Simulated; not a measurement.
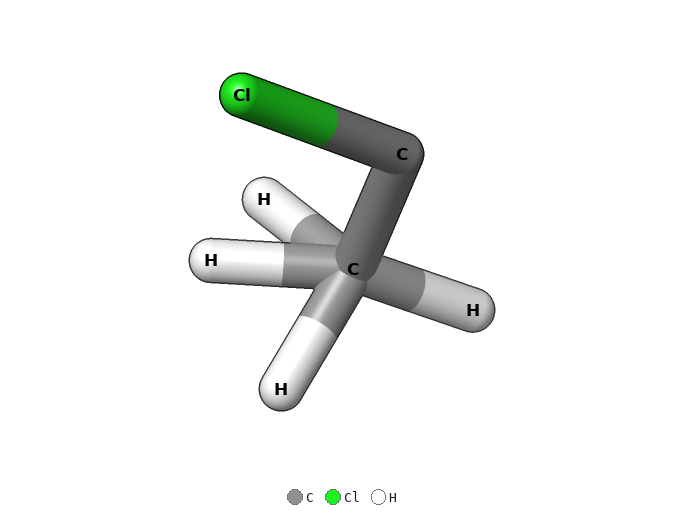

Starting geometry of the run.

Input:

```yaml
crystal:
  periodic: [false, false, false]
  atoms:
    - {symbol: C, position_ang: [-0.532246, 0.397910, -0.116609]}
    - {symbol: C, position_ang: [0.502380, -0.632356, 0.087727]}
    - {symbol: Cl, position_ang: [1.831001, -0.291542, 1.097177]}
    - {symbol: H, position_ang: [-1.378591, -0.024116, -0.662420]}
    - {symbol: H, position_ang: [-0.154235, 1.253694, -0.693523]}
    - {symbol: H, position_ang: [-0.895393, 0.792541, 0.837010]}
    - {symbol: H, position_ang: [-0.020855, 1.233407, 0.288389]}
basis:
  gaussian: {orbitals: def2-SVP}
magnetization: {spin_polarized: true, initial_magnetization: 1}
hamiltonian: {xc: pbe, dispersion: d4}
relax: {f_tol: 0.03, max_steps: 250}
```

Command:

```sh
dft run in.yaml --threads 2 --pin off --events-out ev --progress --plain --max-ram 4352MiB
```

Output (its end):

```
mean field -14646.72587833 eV, -538.2572481214 hartree, gradient 1.0e-5 eV, S^2 0.753177; 1 other end points of the search recorded, 0 dependent functions left out
the calculation of the forces begins
reference -14646.72590497 eV, -538.2572491003 hartree; 17, 16 occupied and 49, 50 virtual orbitals, 743 factors
Total energy: -14646.82704220 eV, -538.2609658248 hartree
Atom 0 at    -0.746561     0.411456    -0.052575 Å, force    -0.001719    -0.004479    -0.004234 eV/Å
Atom 1 at     0.692464     0.177564     0.218691 Å, force    -0.003099    -0.000774    -0.001331 eV/Å
Atom 2 at     1.431938     0.921240     1.589151 Å, force    -0.002346     0.001733     0.000811 eV/Å
Atom 3 at    -1.098204    -0.264439    -0.858217 Å, force     0.001450     0.003216     0.001315 eV/Å
Atom 4 at    -0.958117     1.458808    -0.381130 Å, force    -0.000956     0.002937     0.000829 eV/Å
Atom 5 at    -1.370389     0.234206     0.850283 Å, force     0.007425    -0.000522     0.001191 eV/Å
Atom 6 at     1.400930    -0.209298    -0.528452 Å, force    -0.000755    -0.002112     0.001418 eV/Å
Dipole moment:    -0.154252    -0.038232    -0.209525 e Å
```

Time and hardware: the run behind this (7 atoms in its input) needed 51 s of wall time on 2 threads of Arm Neoverse V1. The host was shared, and the program was a development build.
